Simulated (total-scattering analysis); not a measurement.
# Pair distribution function of zinc-blende CuI

64 atoms of zinc-blende CuI at 300 K were simulated by ab initio molecular dynamics, DFT, PBEsol, plane waves, PAW, Langevin thermostat, no spin, fixed volume, run in the unnamed code. The density is 5.57 g/cm³, the mean pressure −2.0 GPa. All curves are averages over 6.4 ps.

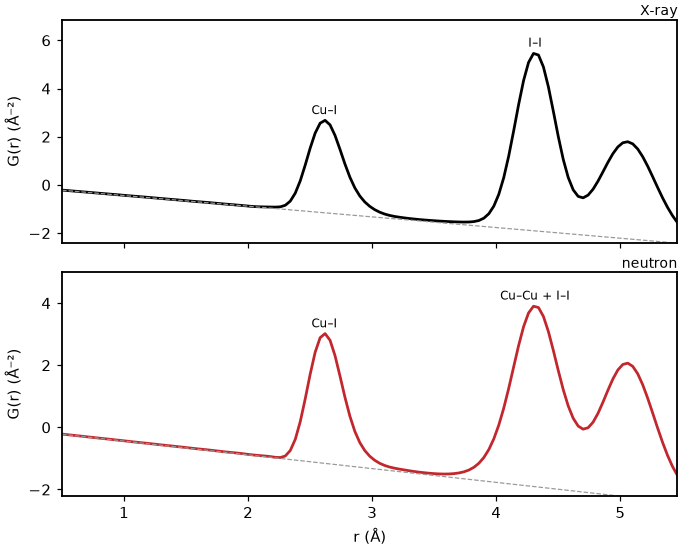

In the X-ray curve the peak at 2.62 Å comes mainly from Cu–I pairs and that at 4.31 Å from I–I pairs. In the neutron curve the peak at 2.62 Å comes mainly from Cu–I pairs and that at 4.31 Å from Cu–Cu and I–I pairs together. X-rays bring out I–I (42 % of their weight at Q = 0, 17 % for neutrons), neutrons Cu–Cu (35 % against 13 %). At small r no two atoms meet, and G(r) follows −4πρ₀r (dashed) with ρ₀ = 0.0352 atoms per Å³. Measured curves are checked by that slope. The curves include the broadening of a measurement up to Q = 25 Å⁻¹ with a Lorch window.

Cost of the run (unnamed code, dynamics of 2855 steps, PBEsol, CuI, 64 atoms, k-mesh 1×1×1, cutoff 420 eV): 25 min of wall time on 1 × NVIDIA GB200 (shared by up to 2 runs) with 16 threads of Arm Neoverse V2, shared host.
